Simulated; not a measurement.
**Si3Ge2: from a guess to a relaxed structure**

Aim: relax a trial structure of Si3Ge2 and see where it ends.

Method: DFT PBE, scalar-relativistic, plane waves, PAW.

### Step 1. Starting point

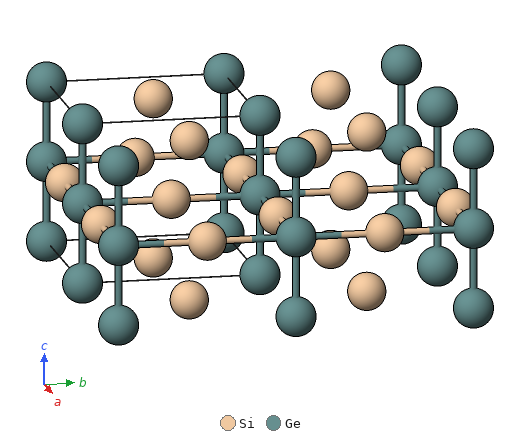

The starting structure, seen slightly off an axis (silicon light orange, germanium teal). 2×2×1 cells are drawn. Atoms on the faces are drawn again on the opposite ones.

Coordinates:

```
CELL_PARAMETERS angstrom
4.69630 0.00000 0.00000
0.00000 4.69630 0.00000
0.00000 0.00000 4.25118
ATOMIC_POSITIONS crystal
Si 0.50000 0.50000 0.00000
Si 0.00000 0.50000 0.50000
Si 0.50000 0.00000 0.50000
Ge 0.00000 0.00000 0.00000
Ge 0.00000 0.00000 0.50000
```

The cell is invented: random cell by space group and Wyckoff sites (P4/mmm, No. 123). Its size is a rough estimate.

### Step 2. A first look at the guess

Contents of input.yaml:

```yaml
crystal:
  lattice:
    - [4.69630023, 0.0, 0.0]
    - [0.0, 4.69630023, 0.0]
    - [0.0, 0.0, 4.25117784]
  atoms:
    - { symbol: Si, position: [0.5, 0.5, 0.0] }
    - { symbol: Si, position: [0.0, 0.5, 0.5] }
    - { symbol: Si, position: [0.5, 0.0, 0.5] }
    - { symbol: Ge, position: [0.0, 0.0, 0.0] }
    - { symbol: Ge, position: [0.0, 0.0, 0.5] }
basis:
  ecutwfc: 420
kpoints:
  mp_grid: { grid: [4, 4, 4] }
hamiltonian:
  xc: pbe
scf:
  occupations: { method: gaussian, width: 0.1 }
  lower_state_search: "off"
output:
  forces: true
  stress: true
  eigenvalues: true
```

Command:

```bash
> dft run input.yaml --threads 1 --pin off --max-ram 2048MiB --backend cpu --events-out ev --progress --plain --runs-dir out
```

Further runs follow: a loose first relaxation; final relaxation.

Q: Predict the outcome of this session. Wanted: conventional cell; volume; energy over the elements; gap on the mesh.

**Answer**, as computed:

| quantity | value |
| --- | --- |
| symmetry at the end (tolerance 0.05 Å) | space group P4/mmm (No. 123) |
| conventional cell | a = 4.710 Å, b = 4.710 Å, c = 4.993 Å, α = 90.00°, β = 90.00°, γ = 90.00° |
| volume | 22.16 Å³/atom |
| energy over the elements | +1.13 eV/atom |
| gap on the mesh | none (metal) |

**Reading.** The space group P4/mmm (No. 123) is kept, and the volume per atom grows by 18.2 % from the first guess. With a positive formation energy it can't be a ground state. No finished test with a distortion of lower symmetry is shown, so the end may be a saddle point.

Wall times with 5 atoms in the input, where recorded: PBE single point, 3 s; PBE cell relaxation (2 runs), 19 to 74 s each. They ran on one thread of Intel Xeon Platinum 8259CL (Skylake/Cascade Lake). Each time covers all that its run computed. The hosts were shared, and the program was a development build.
